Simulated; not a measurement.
**Single-point calculation, with input and output: CeO₂**

System: CeO₂ (Fm-3m, 3 atoms in the cell).
Method: DFT PBEsol, scalar-relativistic, plane waves, PAW, no spin polarisation.

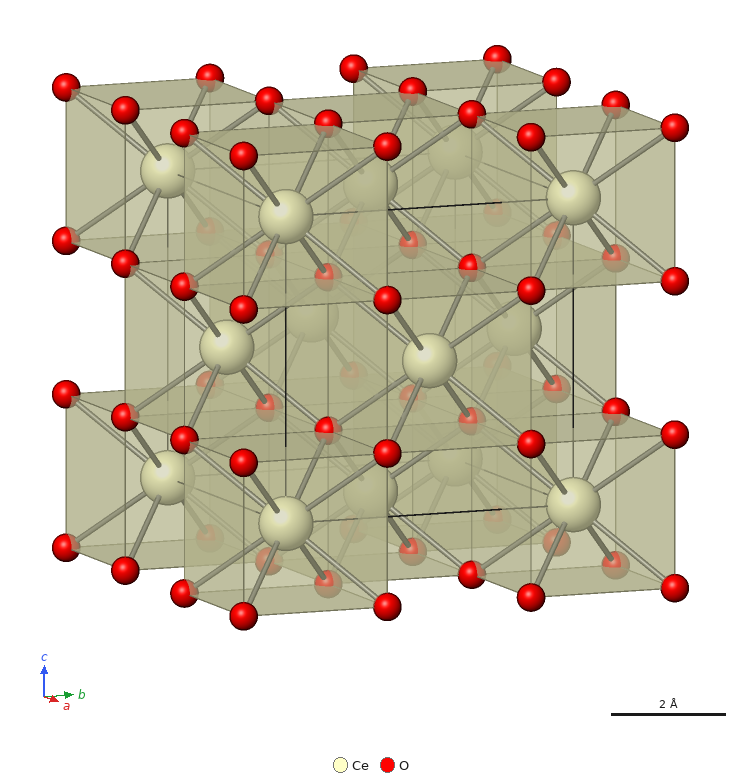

**Figure 1.** The input geometry (polyhedral view of the cell 4 times as large as that of the calculation, set on its symmetry axes, seen slightly off an axis; polyhedra are completed across the faces of the cell). An atom can appear more than once, as a periodic image.

The input:
```yaml
crystal:
  lattice:
    - [0.0, 2.7307453968, 2.7307453968]
    - [2.7307453968, 0.0, 2.7307453968]
    - [2.7307453968, 2.7307453968, 0.0]
  atoms:
    - { symbol: Ce, position: [0.0, 0.0, 0.0] }
    - { symbol: O, position: [0.25, 0.25, 0.25] }
    - { symbol: O, position: [0.75, 0.75, 0.75] }
basis:
  ecutwfc: 420
  ecutrho_ratio: 4
kpoints:
  mp_grid: { grid: [10, 10, 10] }
hamiltonian:
  xc: pbesol
scf:
  occupations: { method: gaussian, width: 0.05 }
output:
  forces: true
  stress: true
  eigenvalues: true
```

Hardware: 4 threads of Arm Neoverse V1, 24 GiB of memory available, shared host.

Command:
```bash
dft run input.yaml --threads 4 --pin off --max-ram 8192MiB --backend cpu --events-out ev --progress --plain --runs-dir out
```

Log:
```
band count auto-derived: 22 (N_el = 24.0; filled up to band 12; 16 by the electrons, moments and atoms)
Engine: dft, aarch64-unknown-linux-gnu
Pseudopotentials: kind: paw
Pseudopotential: Ce, paw, valence charge 12, recommended cutoff 420 eV (normal), Ce.paw
Pseudopotential: O, paw, valence charge 6, recommended cutoff 420 eV (normal), O.paw
Functional definition: PBEsol
  exchange = pbesol_x
  correlation = pbesol_c
Crystal: 3 atoms, lattice volume = 40.726 Å³
Basis set: ecut = 420 eV, 821 PW (Γ), exchange–correlation on 54×54×54 points (8 copies of the dense FFT grid, shifted against one another)
Bands: 22, of which v1, the nominal top of the filled ones, is band 12 counted from 1 (11 counted from 0)
Symmetry: 48 space group operations
Space group: Fm-3m (ITA 225), of the structure as read, at distance tolerance 3.4e-5 Å
k-points: 47 of 1000
Non-local potential: Ce, projectors of the file, l = 0: 3, l = 1: 2, l = 2: 2, l = 3: 3
Non-local potential: O, projectors of the file, l = 0: 2, l = 1: 2, l = 2: 1
PAW form: soft (Blöchl's): semilocal exchange-correlation on the pseudo side does not see the compensation charge
PAW frozen core: Ce, regenerated for the run's functional, and the local potential with it (the file was generated under x = pbe(κ = 0.804, μ = 0.2195149727645171), c = pbe(β = 0.06672455060314922))
PAW frozen core: O, regenerated for the run's functional, and the local potential with it (the file was generated under x = pbe(κ = 0.804, μ = 0.2195149727645171), c = pbe(β = 0.06672455060314922))
PAW one-centre angular grid: Ce, 590 points (default); XC on 64 Gauss nodes
PAW one-centre angular grid: O, 110 points (default); XC on 64 Gauss nodes
Initial density: superposition of atomic densities (neutral atoms: chi_scale 0, normalization atom), corrected by the library's trained network
Initial wavefunctions: pseudopotential atomic-orbital guess
Functional: x = pbesol(κ = 0.804, μ = 0.12345679012345678), c = pbesol(β = 0.046)
SCF iter   1: F=—  HF=-7611.918765 eV  |F-HF|=—  |Δ(HF+E_count)|=         —  Δρ=2.06e-2  dr2=1.62e-1  ethr=1.77e-3  ⟨swp⟩=5.9  Hψ=5077  notcnv=0
preconditioner: auto → none  [insulator: Δε(μ)=1.747 eV  Ē_g=11.555 eV  σ=0.050 eV  W_gap=1.00  n_scr=14 (ndim 8)  ℏωp=27.3 eV  f_vac=0.037  D(μ)=0.00/eV (n_scr^D=0)  ε∞_Penn≈6.6]
SCF iter   2: F=—  HF=-7612.042648 eV  |F-HF|=—  |Δ(HF+E_count)|=   1.24e-1  Δρ=4.66e-2  dr2=1.01e0  ethr=6.75e-4  ⟨swp⟩=3.0  Hψ=2296  notcnv=0  defer=138  recentre
SCF iter   3: F=—  HF=-7611.898173 eV  |F-HF|=—  |Δ(HF+E_count)|=   1.44e-1  Δρ=4.94e-3  dr2=6.74e-3  ethr=6.75e-4  ⟨swp⟩=3.1  Hψ=1874  notcnv=0  defer=138
SCF iter   4: F=—  HF=-7611.897526 eV  |F-HF|=—  |Δ(HF+E_count)|=   6.47e-4  Δρ=3.27e-3  dr2=4.61e-3  ethr=2.81e-5  ⟨swp⟩=2.3  Hψ=1714  notcnv=0  defer=138
SCF iter   5: F=—  HF=-7611.899656 eV  |F-HF|=—  |Δ(HF+E_count)|=   2.13e-3  Δρ=6.49e-3  dr2=1.95e-2  ethr=1.92e-5  ⟨swp⟩=2.5  Hψ=1828  notcnv=0  defer=138  recentre
SCF iter   6: F=—  HF=-7611.897043 eV  |F-HF|=—  |Δ(HF+E_count)|=   2.61e-3  Δρ=3.62e-4  dr2=5.10e-5  ethr=1.92e-5  ⟨swp⟩=2.0  Hψ=1634  notcnv=0  defer=138
SCF iter   7: F=—  HF=-7611.897021 eV  |F-HF|=—  |Δ(HF+E_count)|=   2.22e-5  Δρ=1.57e-4  dr2=1.23e-5  ethr=2.12e-7  ⟨swp⟩=1.2  Hψ=1056  notcnv=0  defer=136
SCF iter   8: F=-7611.897020 eV  HF=-7611.897020 eV  |F-HF|=2.68e-8  |Δ(HF+E_count)|=   1.33e-6  Δρ=1.23e-5  dr2=3.82e-8  ethr=4.17e-10  ⟨swp⟩=8.7  Hψ=5604  notcnv=0
SCF 1 converged in 8 iterations: F = -7611.897020 eV  dr2 = 3.82e-8
  greatest PAW one-centre occupation: 0.988 electrons in one spin orbital (limit 2), on the Ce atom at site 0 (counted from 0), in its partial waves of l = 0
```

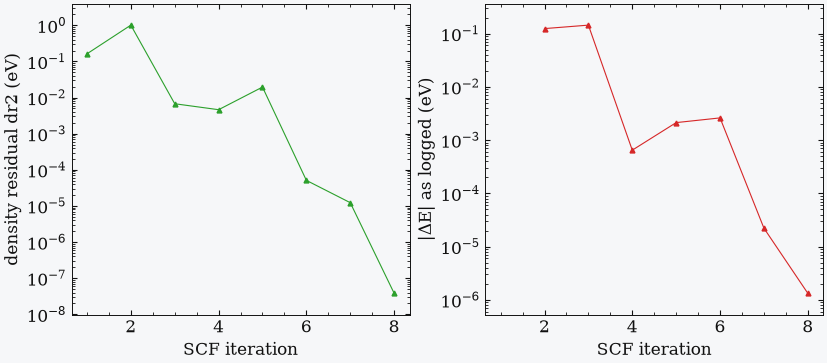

**Figure 2.** Convergence of the self-consistent field: density residual dr2 and size of the energy change against the SCF iteration. The residual falls unevenly and jumps up by a factor of two or more 2 times on the way down.

```
SCF converged after 8 iterations
Free energy (F): -7611.897020 eV
Harris-Foulkes:  -7611.897020 eV  (|F-HF|=2.68e-8)
Internal energy: -7611.897020 eV  (E = F + TS)
E sigma→0 (E₀):  -7611.897020 eV
Fermi energy:    11.543882 eV
--- Per-component energies (eV) ---
  E_band       = 17.758441
  E_kinetic    = 735.331872
  E_local      = -938.413180  (includes V_loc(G=0)·N_el)
  E_nonlocal   = 34.614027
  E_hartree    = 330.231412
  E_xc         = -375.155932
  E_vxc        = -443.904999  (∫ρ·V_xc dr)
  E_paw        = -5685.362794  (= ΣΔE_a)
  E_vpaw       = -30.337213  (= ΣTr[D̂ρ^β])
  E_aug_tail   = 0.004783  (compensation charges beyond the density's cutoff)
  E_ewald      = -1713.444078
  E_core_change = 0.296871  (= ΣΔE_core)
  E_smearing   = -0.000000  (= −TS)
  E_closure    = -0.000000  (closes the sum)
  Σ components = -7611.897020   (vs F -7611.897020, Δ=0.00e0)
--- Forces (eV/Å), atoms counted from 1 ---
  atom   1  Ce    -0.00000000     0.00000000     0.00000000
  atom   2  O     -0.00000000     0.00000000     0.00000000
  atom   3  O      0.00000000    -0.00000000    -0.00000000
  max |Σ_I F_I| component: 9.25e-18 eV/Å
--- Stress (GPa, compression-positive) ---
       -6.238033       0.000000      -0.000000
        0.000000      -6.238033       0.000000
        0.000000      -0.000000      -6.238033
  P = ⅓ Tr σ = -6.2380 GPa (-62.380 kbar)
--- Band table (eV; the first three rows and the last of 47) ---
  k-point 0: bands = ["-21.8296", "-5.5823", "-4.6081", "-4.0744", "-4.0744", "-4.0744", "6.8338", "6.8338", "6.8338", "10.0259", "10.0259", "10.0259", "12.8021", "12.8021", "12.8021", "13.0536", "13.4522", "13.4522", "13.4522", "16.5412", "16.5412", "17.2550"]
  k-point 1: bands = ["-21.8122", "-5.9645", "-4.6863", "-4.0968", "-4.0968", "-3.6743", "6.9260", "6.9260", "7.0825", "9.9272", "9.9866", "9.9866", "12.7934", "12.7934", "12.8030", "13.0662", "13.3607", "13.3903", "13.3903", "16.6845", "16.6845", "17.5687"]
  k-point 2: bands = ["-21.7659", "-6.6053", "-4.9049", "-4.1544", "-4.1544", "-2.9530", "7.1616", "7.1616", "7.7214", "9.7158", "9.8979", "9.8979", "12.7636", "12.7636", "12.8053", "13.0789", "13.1749", "13.2899", "13.2899", "16.9810", "16.9810", "18.2210"]
  k-point 46: bands = ["-21.5776", "-7.4806", "-6.8601", "-4.6543", "-2.7778", "-1.8495", "7.5094", "8.5209", "9.4938", "9.6265", "9.9082", "9.9835", "12.5771", "12.6715", "12.6819", "12.8477", "12.9510", "12.9784", "13.6834", "16.6869", "18.0941", "19.1276"]
```

Key numbers:

| quantity | value |
| --- | --- |
| outcome | converged |
| space group (tolerance 0.01 Å) | Fm-3m (225) |
| electrons treated | 24 |
| free energy | −7611.8970 eV |
| Fermi energy | 11.544 eV |
| gap on the k-point mesh | 1.91 eV |
| pressure | −6.24 GPa |
| largest force (length of the vector) | under 0.001 eV/Å |
| wall time | 0.99 s (CPU time 3.1 s) |
| peak memory | 0.35 GiB |

Notes:

The cell is under a tension of 6.2 GPa at this level, so it is not at its equilibrium volume.
